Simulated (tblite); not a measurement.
**Molecular dynamics, with input and output: C₂H₇FOSi₂**

The run: molecular dynamics of C₂H₇FOSi₂. Method and program: GFN2-xTB Langevin dynamics, gas phase (tblite 0.8.0).

It belongs to a series of runs on one base structure; here: constitutional isomer.

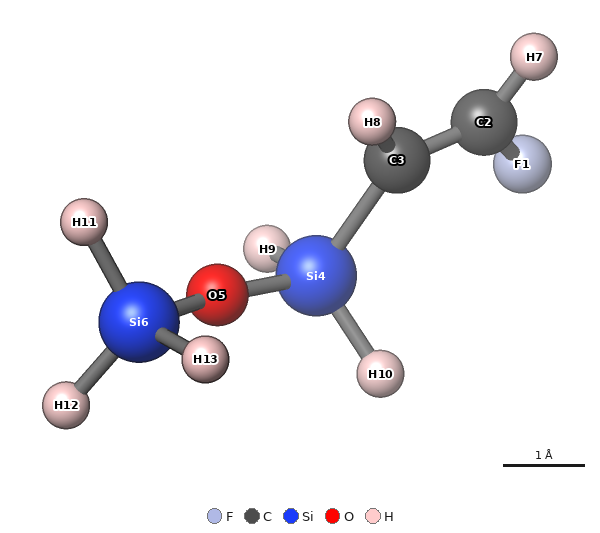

Fig. 1: The starting structure (ball-and-stick view, seen at a tilt; atoms are numbered from 1 in the order of the input). Bond lengths as drawn: C–C 1.32 Å, C–F 1.35 Å, C–H 1.08 Å, C–Si 1.89 Å, H–Si 1.46 Å and O–Si 1.62 Å.

## The input
```
{"job": {"kind": "md", "xc": "GFN2-xTB", "basis": "xTB", "temperature": 200, "steps": 2000, "every": 50}, "charge": 0, "multiplicity": 1}
F      3.312813    -0.185298     0.722042
C      2.757740    -0.064650    -0.499569
C      1.450287    -0.057555    -0.671798
Si     0.207009    -0.212189     0.740031
O     -1.268759    -0.156724     0.076979
Si    -2.656017     0.231596    -0.658936
H      3.522391     0.020151    -1.261531
H      1.096036     0.041392    -1.686996
H      0.294288    -1.517457     1.390464
H      0.327247     0.916563     1.662219
H     -2.772440    -0.671292    -1.802672
H     -3.709689     0.027267     0.331543
H     -2.565294     1.628681    -1.082000
```

The first line tells a small driver script what to run in tblite; the rest is the geometry in Å.

Machine: 1 CPU thread, shared host.

Launch command:
```bash
OMP_NUM_THREADS=1 python <driver script> task.json out
```

## What the program printed
```
t/fs     T/K      E/eV
    0.0   166.7   -549.30336
   25.0   135.1   -549.14076
   50.0   151.8   -549.06799
   75.0   131.5   -548.96922
  100.0   234.1   -549.10583
  125.0   156.7   -548.93729
  150.0   231.9   -549.03894
  175.0   160.7   -549.01553
  200.0   209.1   -549.01614
  225.0   163.6   -548.90640
  250.0   147.3   -549.01505
  275.0   192.1   -549.10765
  300.0   178.2   -549.11932
  325.0   164.1   -549.08329
  350.0   147.3   -549.05589
  375.0   213.2   -549.10425
  400.0   206.2   -549.02821
  425.0   221.6   -549.04975
  450.0   282.1   -549.09103
  475.0   213.9   -549.06699
  500.0   164.7   -549.04806
  525.0   175.3   -549.03372
  550.0   147.7   -548.94023
  575.0   174.2   -548.96131
  600.0   217.9   -549.01510
  625.0   230.9   -549.05026
  650.0   257.8   -549.01181
  675.0   201.7   -548.93596
  700.0   277.2   -549.07213
  725.0   230.0   -548.95693
  750.0   211.8   -549.02271
  775.0   170.3   -548.98973
  800.0   227.5   -549.04570
  825.0   142.9   -548.97382
  850.0   148.3   -549.05849
  875.0    95.6   -548.96116
  900.0   176.3   -549.10854
  925.0   159.5   -549.08716
  950.0   136.2   -549.10960
  975.0   198.2   -549.18614
 1000.0   190.7   -549.11995
```

## Trajectory as extended XYZ (Å, eV, eV/Å), 16 of the 41 frames kept, from step=0 to step=40
```
13
Properties=species:S:1:pos:R:3:forces:R:3 step=0 time_fs=0.0 energy=-549.30336 temperature=166.7
F     3.3128   -0.1853    0.7220   -0.0006   0.0013  -0.0003
C     2.7577   -0.0646   -0.4996   -0.0063  -0.0012   0.0017
C     1.4503   -0.0576   -0.6718    0.0084  -0.0004  -0.0031
Si    0.2070   -0.2122    0.7400   -0.0011   0.0030  -0.0007
O    -1.2688   -0.1567    0.0770    0.0056   0.0041   0.0046
Si   -2.6560    0.2316   -0.6589   -0.0060   0.0038  -0.0019
H     3.5224    0.0202   -1.2615   -0.0011  -0.0027  -0.0015
H     1.0960    0.0414   -1.6870    0.0034   0.0032   0.0064
H     0.2943   -1.5175    1.3905   -0.0003  -0.0047  -0.0025
H     0.3272    0.9166    1.6622    0.0016  -0.0019  -0.0014
H    -2.7724   -0.6713   -1.8027    0.0001  -0.0020   0.0040
H    -3.7097    0.0273    0.3315    0.0006  -0.0027  -0.0014
H    -2.5653    1.6287   -1.0820   -0.0044   0.0001  -0.0039
13
Properties=species:S:1:pos:R:3:forces:R:3 step=3 time_fs=75.0 energy=-548.96922 temperature=131.5
F     3.2333   -0.2388    0.6721    0.4836  -0.1619   1.2343
C     2.6465    0.0535   -0.4685   -0.8497  -0.0577  -0.8208
C     1.3471   -0.1517   -0.6543    0.0171   0.7055   1.2795
Si    0.0912   -0.1549    0.8096    0.9408  -0.4238  -0.2211
O    -1.3591   -0.1418    0.1163    0.4974  -0.3116   0.2445
Si   -2.6920    0.2101   -0.7022   -0.4954   0.4111   0.1376
H     3.3922    0.4225   -1.1580   -0.0558  -0.1622  -0.4149
H     0.9270    0.1281   -1.5863   -0.1066   0.0559  -0.7531
H     0.2038   -1.2926    1.7069   -0.1181  -0.3626  -0.1229
H     0.3100    0.9836    1.6974   -0.1173   0.3316  -0.2016
H    -2.9454   -0.9141   -1.6415    0.0227   0.4349   0.3509
H    -3.6237    0.4777    0.4228   -0.0618  -0.2676  -0.4533
H    -2.3801    1.5204   -1.2965   -0.1568  -0.1916  -0.2593
13
Properties=species:S:1:pos:R:3:forces:R:3 step=5 time_fs=125.0 energy=-548.93729 temperature=156.7
F     3.2212   -0.2029    0.8259   -0.6247  -0.4550  -0.7819
C     2.6428   -0.2718   -0.4235    0.5922   0.8335  -0.0205
C     1.3684    0.0543   -0.6248   -0.5239  -0.7067  -0.1646
Si    0.0056   -0.1533    0.7698    2.1244   0.1662   0.4258
O    -1.4405   -0.1362    0.1216   -0.6815   0.0300  -0.4518
Si   -2.7113    0.2795   -0.7903    0.3715  -0.5210  -1.4933
H     3.4596   -0.4224   -1.1734   -0.8569   0.2178   0.5819
H     1.0155    0.1292   -1.6872    0.4557  -0.2488   1.0963
H     0.1500   -1.4804    1.4039   -0.0823   0.1388  -0.2555
H     0.1781    0.8626    1.8400   -0.1906  -0.0899  -0.4281
H    -3.1720   -0.9446   -1.5566    0.3433   0.6043   0.4411
H    -3.6677    0.7021    0.1552   -0.7906   0.3869   0.6816
H    -2.2866    1.3379   -1.7561   -0.1366  -0.3561   0.3688
13
Properties=species:S:1:pos:R:3:forces:R:3 step=8 time_fs=200.0 energy=-549.01614 temperature=209.1
F     2.9907   -0.2006    0.8299    1.1759   0.2284   1.7081
C     2.5264   -0.1489   -0.3794   -2.3186  -0.6679  -2.1146
C     1.1798   -0.2216   -0.5474    2.4667   0.2335  -1.1069
Si   -0.0138   -0.1260    0.8634    0.0489  -0.2361   0.7359
O    -1.4465   -0.0578    0.1384    0.2240  -0.3907   0.3457
Si   -2.6774    0.1974   -0.8360   -0.3911  -0.4144  -1.1919
H     3.3084   -0.2082   -1.1689   -0.6192   0.1490   0.6725
H     0.8517   -0.2844   -1.5873   -0.0390   0.1668   0.4046
H     0.1249   -1.3474    1.6906   -0.2113   0.2194  -0.1760
H     0.0581    1.0872    1.6809    0.0950  -0.0226  -0.0667
H    -3.1990   -1.0875   -1.4094    0.3818   0.5008   0.2497
H    -3.6125    0.8335    0.0097   -0.9073   0.4062   0.6632
H    -2.2819    1.1760   -1.8537    0.0943  -0.1722  -0.1235
13
Properties=species:S:1:pos:R:3:forces:R:3 step=11 time_fs=275.0 energy=-549.10765 temperature=192.1
F     3.0056   -0.1904    0.9420    0.1667   0.1310  -0.4214
C     2.4451   -0.2478   -0.2873    0.1071  -0.0312   0.5704
C     1.1488   -0.3265   -0.4319   -1.4795  -0.1700  -0.4599
Si   -0.1520   -0.2513    0.9554   -0.6040   0.2151   0.2471
O    -1.6602   -0.1099    0.3081    0.5140  -0.0088  -0.0327
Si   -2.7522    0.0631   -0.8738    0.3295  -1.6117  -0.5948
H     3.1178   -0.2258   -1.1161    0.7220  -0.0559  -0.0134
H     0.7907   -0.4482   -1.4675    0.1443   0.2204   0.5940
H    -0.2607   -1.5069    1.7309    0.1728   0.2630  -0.1811
H    -0.0791    0.9835    1.8031    0.1677  -0.5112  -0.3750
H    -3.2383   -1.3484   -1.2578    0.4221   0.9245   0.2374
H    -3.8402    0.8031   -0.3669   -0.7630   0.6177   0.5179
H    -2.1350    0.7279   -2.0136    0.1003   0.0171  -0.0884
13
Properties=species:S:1:pos:R:3:forces:R:3 step=13 time_fs=325.0 energy=-549.08329 temperature=164.1
F     3.0040   -0.2198    0.9526    0.3655  -0.0171   0.4127
C     2.3864   -0.2765   -0.2201   -1.0190   0.1016  -0.7445
C     1.0625   -0.2420   -0.3285   -0.1777   0.0411   0.4265
Si   -0.2698   -0.2698    1.0504    0.6646  -0.0079  -0.3988
O    -1.7255   -0.3022    0.3527   -0.0504  -0.0985  -0.0116
Si   -2.8124    0.0841   -0.7698    0.3996   2.4028   0.0285
H     3.0627   -0.3210   -1.0748    0.0466   0.0002   0.3442
H     0.6389   -0.2875   -1.3196    0.1748   0.0273  -0.1573
H    -0.1692   -1.5376    1.7049    0.0290  -0.7051   0.3141
H    -0.3241    0.7786    2.0365    0.1358   0.4735   0.0845
H    -3.4139   -1.0841   -1.2367   -0.6259  -1.3005  -0.4003
H    -3.7497    1.0905   -0.1434    0.4186  -0.5886  -0.2588
H    -2.0513    0.8025   -1.8556   -0.3615  -0.3290   0.3608
13
Properties=species:S:1:pos:R:3:forces:R:3 step=16 time_fs=400.0 energy=-549.02821 temperature=206.2
F     2.9120   -0.3763    1.0647   -0.4183   0.2862  -0.1025
C     2.2379   -0.1452   -0.0812   -0.3233  -0.1407  -0.4346
C     0.9224   -0.2645   -0.2316    0.5743  -0.0581   1.2688
Si   -0.2739   -0.3665    1.2416    0.1913   0.5006  -0.1344
O    -1.7645   -0.2605    0.5945    0.3657  -0.0449   0.3737
Si   -2.8233    0.1003   -0.5439   -1.4728   1.7545   0.3721
H     2.9180    0.1308   -0.8766    0.1769  -0.2119  -0.0468
H     0.5128   -0.2022   -1.2113   -0.0596   0.3017  -0.4660
H    -0.3466   -1.6548    1.8678    0.1168  -0.4584   0.3081
H    -0.0013    0.7788    2.1685   -0.2178  -0.4302  -0.4038
H    -3.3798   -1.0623   -1.1431   -0.1528  -0.7823  -0.1914
H    -3.9513    0.9734    0.0973    0.8982  -0.7987  -0.3054
H    -2.2536    0.9837   -1.5406    0.3213   0.0822  -0.2379
13
Properties=species:S:1:pos:R:3:forces:R:3 step=19 time_fs=475.0 energy=-549.06699 temperature=213.9
F     2.9805   -0.4961    1.2962   -0.3831  -0.0682  -0.4903
C     2.2954   -0.3016    0.1366    1.3833   0.3036  -0.0062
C     0.9924   -0.3222    0.0371   -0.1172  -0.4088  -0.1521
Si   -0.2867   -0.7185    1.3316   -0.5203   1.1514   0.7929
O    -1.6592   -0.1391    0.6553   -0.5958  -0.0198  -0.4244
Si   -2.7968    0.2327   -0.4825   -0.2839   0.3253   1.0771
H     2.9868   -0.0633   -0.6910   -0.2625  -0.1326   0.5621
H     0.6223   -0.1065   -0.9411   -0.2064   0.0437  -0.4522
H    -0.5765   -2.0827    1.7364    0.1414  -0.1503  -0.0946
H     0.0206    0.2141    2.4769   -0.2465  -0.5088  -0.3910
H    -3.1088   -0.9817   -1.2290   -0.0129  -0.0399   0.0696
H    -4.0316    0.8594    0.2018    0.9591  -0.6060  -0.3388
H    -2.2148    1.2531   -1.3349    0.1447   0.1104  -0.1521
13
Properties=species:S:1:pos:R:3:forces:R:3 step=21 time_fs=525.0 energy=-549.03372 temperature=175.3
F     2.9831   -0.5934    1.3634   -0.0426  -0.1283   0.1020
C     2.3712   -0.3778    0.1956    0.1673   0.4010  -0.8109
C     1.0606   -0.3526    0.0212    0.5134   0.0289  -0.3311
Si   -0.2788   -0.7511    1.2455   -1.7182   0.3348  -0.7647
O    -1.6884   -0.0692    0.6209    1.3480  -0.4205   0.9181
Si   -2.7596    0.3496   -0.4798   -0.3594   1.0660  -0.7959
H     3.0862   -0.1625   -0.6185   -0.2014  -0.1615   0.5973
H     0.7478   -0.1241   -0.9900   -0.0299  -0.0358   0.0536
H    -0.6953   -2.1338    1.1123    0.2357  -0.4120   0.2193
H    -0.0922   -0.1988    2.5549    0.0353   0.1709   0.3918
H    -3.0142   -0.7534   -1.3997   -0.0352  -0.0778   0.1095
H    -3.9052    0.9684    0.1753   -0.1893  -0.3954   0.3147
H    -2.2959    1.5398   -1.2441    0.2763  -0.3702  -0.0036
13
Properties=species:S:1:pos:R:3:forces:R:3 step=24 time_fs=600.0 energy=-549.01510 temperature=217.9
F     2.7627   -0.7790    1.4385   -0.6051   0.1439  -1.3909
C     2.3340   -0.5586    0.1242   -0.3656   0.3303   0.8870
C     1.0426   -0.4058   -0.1594    0.7426  -0.7187   1.7431
Si   -0.2804   -0.5974    1.1995   -0.1396   0.1619   0.0106
O    -1.6368   -0.1132    0.4596   -0.6776   0.0457  -0.4907
Si   -2.8080    0.4807   -0.5275    0.5228   0.2599   0.7512
H     3.2044   -0.4171   -0.4968   -0.0285  -0.1275  -0.1641
H     0.6511   -0.2383   -1.1245    0.2301   0.1727  -0.8492
H    -0.4882   -1.9259    1.7918    0.0720   0.0285  -0.3143
H    -0.1602    0.3699    2.2757    0.2343   0.1721   0.1433
H    -3.6562   -0.5961   -0.9591    0.0389  -0.5918  -0.4822
H    -3.7660    1.1934    0.3349    0.3567   0.3067  -0.0382
H    -2.0475    1.2516   -1.5376   -0.3809  -0.1838   0.1943
13
Properties=species:S:1:pos:R:3:forces:R:3 step=27 time_fs=675.0 energy=-548.93596 temperature=201.7
F     2.6163   -1.0176    1.4820    0.3585  -0.1504  -0.1748
C     2.2905   -0.7009    0.2023   -1.7988   0.4343   2.0253
C     1.0884   -0.2235   -0.0173   -1.2194  -0.4361  -0.2196
Si   -0.3886   -0.3271    1.1925    0.0696  -0.1637  -0.4408
O    -1.6903   -0.1350    0.2038   -0.0690   0.0977   0.2582
Si   -2.9557    0.6027   -0.5773    2.1966   0.3629   0.1127
H     3.0537   -0.8120   -0.4618    2.0013  -0.2898  -1.4454
H     0.7877   -0.0328   -1.0354    0.2681   0.1948  -0.1413
H    -0.4094   -1.6589    1.8783   -0.1961   0.5438  -0.3934
H    -0.2778    0.7830    2.1293   -0.1489   0.0737   0.1048
H    -4.0667   -0.2426   -0.5281   -1.1778  -1.0052   0.0702
H    -3.2046    1.7810    0.2625    0.0267   0.0884  -0.3503
H    -2.4249    0.6743   -1.9806   -0.3108   0.2497   0.5944
13
Properties=species:S:1:pos:R:3:forces:R:3 step=29 time_fs=725.0 energy=-548.95693 temperature=230.0
F     2.7405   -1.2082    1.3944    0.1794   0.0014   0.1389
C     2.3143   -0.5849    0.2944    0.5839  -0.0293  -1.2774
C     1.0540   -0.2474    0.0964   -0.0649   0.0950  -0.0783
Si   -0.5054   -0.2372    1.1533   -0.0502   0.7596   0.4363
O    -1.7172   -0.0363    0.0616    0.5290  -0.2616   0.5940
Si   -2.9117    0.7717   -0.6621   -1.4062   0.0810   1.5278
H     3.1342   -0.4749   -0.5026   -1.0406  -0.1646   1.3546
H     0.8547    0.2244   -0.8460    0.0923   0.1240  -0.4372
H    -0.8030   -1.3390    2.0472   -0.0707  -0.3036  -0.1947
H    -0.4014    0.9776    2.0375   -0.1124  -0.3357  -0.4143
H    -4.2984    0.2731   -0.2066    1.0321   0.1039  -0.3047
H    -2.8782    2.1585   -0.2102    0.1348   0.1127  -0.0539
H    -2.6687    0.5886   -2.0305    0.1936  -0.1830  -1.2911
13
Properties=species:S:1:pos:R:3:forces:R:3 step=32 time_fs=800.0 energy=-549.04570 temperature=227.5
F     2.5800   -1.3636    1.3957    0.2970  -0.4017   0.5577
C     2.2862   -0.6080    0.3493   -0.4985   0.2776  -1.0492
C     1.0648   -0.1467    0.1306   -0.1159  -0.0574  -0.6939
Si   -0.5578   -0.3958    1.0661    0.8403   0.1915   1.0729
O    -1.7361    0.0190    0.0672   -0.5557   0.0692  -0.2815
Si   -2.8847    0.8579   -0.7240   -0.7895  -0.4644   0.6728
H     3.1155   -0.5111   -0.3648   -0.1354   0.0834   0.5650
H     0.9331    0.4409   -0.7798    0.2070  -0.1554   0.1645
H    -0.9134   -1.7049    1.6171    0.0998   0.0581  -0.2293
H    -0.3678    0.5986    2.1519   -0.3489  -0.1238  -0.0559
H    -4.2893    0.5311   -0.1497    1.1504   0.3182  -0.2868
H    -2.4331    2.2268   -0.5771   -0.1696   0.2595  -0.0340
H    -2.8168    0.3262   -2.0623    0.0190  -0.0549  -0.4024
13
Properties=species:S:1:pos:R:3:forces:R:3 step=35 time_fs=875.0 energy=-548.96116 temperature=95.6
F     2.3236   -1.4616    1.4475   -0.2572  -0.1046  -0.2445
C     2.2042   -0.5933    0.4328   -0.1682   1.3296  -0.3403
C     1.0998    0.0910    0.1366   -0.4686  -1.8156   1.6960
Si   -0.4828   -0.4860    1.0620   -1.0782   0.9960  -0.3525
O    -1.8990   -0.1367    0.2456    1.1597  -0.2296   0.0592
Si   -2.7595    0.7943   -0.7767   -1.1804  -0.5317   1.7826
H     3.1546   -0.3693   -0.0196    0.4059  -0.2069  -0.0630
H     1.0953    0.8523   -0.5844    0.1723   0.5091  -0.7817
H    -0.4539   -1.9324    1.1749   -0.0699  -0.0748   0.0247
H    -0.7512    0.3108    2.2921    0.3620  -0.3397  -0.2465
H    -4.1588    0.5950   -0.1804    0.7967   0.2131  -0.4901
H    -2.3111    2.1393   -0.5261    0.1298   0.4361  -0.2391
H    -2.6991    0.2281   -2.0774    0.1960  -0.1810  -0.8047
13
Properties=species:S:1:pos:R:3:forces:R:3 step=37 time_fs=925.0 energy=-549.08716 temperature=159.5
F     2.3159   -1.4749    1.3224   -0.1174  -0.1249   0.2204
C     2.1020   -0.4984    0.4336    0.6754   0.6559  -0.8450
C     0.9119   -0.0001    0.1653    0.1171  -0.8168   0.6506
Si   -0.5537   -0.7023    1.1139    0.0320   0.4583  -0.3754
O    -1.8246   -0.1297    0.2920   -0.3937   0.1088  -0.3526
Si   -2.8410    0.7141   -0.6669    0.7195   0.2642  -0.1584
H     3.0438   -0.1959   -0.0379   -0.2094  -0.1172   0.1664
H     0.7843    0.7537   -0.5736    0.1566   0.3181  -0.2730
H    -0.5418   -2.1510    1.0083   -0.1582  -0.0800   0.1347
H    -0.5240   -0.0365    2.4113   -0.1717  -0.1775   0.1809
H    -4.0883    0.1497   -0.3214   -1.0709  -0.2927   0.4546
H    -2.6297    2.1313   -0.3253   -0.0308  -0.2338  -0.1016
H    -2.7758    0.4850   -2.1314    0.4515   0.0376   0.2984
13
Properties=species:S:1:pos:R:3:forces:R:3 step=40 time_fs=1000.0 energy=-549.11995 temperature=190.7
F     2.5669   -1.4664    1.4023   -0.6163   0.1933   0.0959
C     2.1851   -0.5839    0.4527    0.4896   0.1572  -0.2107
C     0.9501   -0.2276    0.1346   -0.2516  -0.4851  -0.2470
Si   -0.6718   -0.8673    0.9438   -0.2999   0.5558  -0.7135
O    -1.9577   -0.1196    0.2390    0.4998  -0.0548   0.0517
Si   -3.1092    0.5924   -0.6703    1.1097   0.1634  -0.0027
H     3.1057   -0.2006    0.0021   -0.3427  -0.0056  -0.1414
H     0.8694    0.3896   -0.7733    0.0192  -0.0933   0.7105
H    -0.9408   -2.2876    0.7860    0.1487  -0.1598  -0.1365
H    -0.8052   -0.4612    2.3184    0.1392   0.1596   0.4563
H    -4.2254   -0.2658   -0.4768   -0.8300  -0.3140   0.1788
H    -3.2105    1.9876   -0.1908   -0.0251  -0.3487  -0.1671
H    -2.6559    0.4390   -2.0654   -0.0407   0.2321   0.1257
```

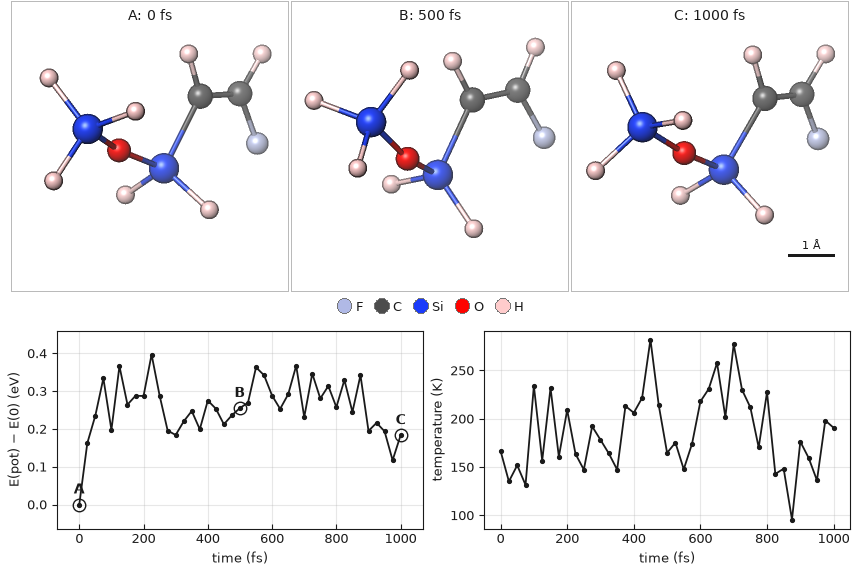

Fig. 2: Frames of the molecular dynamics (ball-and-stick, seen at a tilt) above the curves, on which the letters mark them. The trajectory kept here has 41 frames over 1000 fs. The temperature starts at 167 K, ranges from 96 to 282 K and averages 187 K over the second half. The potential energy ends 0.183 eV above its first value. After an unweighted best fit of the last frame on the first, the root-mean-square displacement is 1.02 Å, and H13 has moved furthest (2.01 Å).

## Summary

| quantity | value |
| --- | --- |
| outcome | finished |
| mean temperature over the second half | 187 K |
| trajectory | 41 frames kept, 1000 fs |
| wall time | 30 s |
| peak memory | 0.18 GiB |

Hardware used: one thread of Intel Xeon at 2.5 GHz. The machine was shared with other jobs.
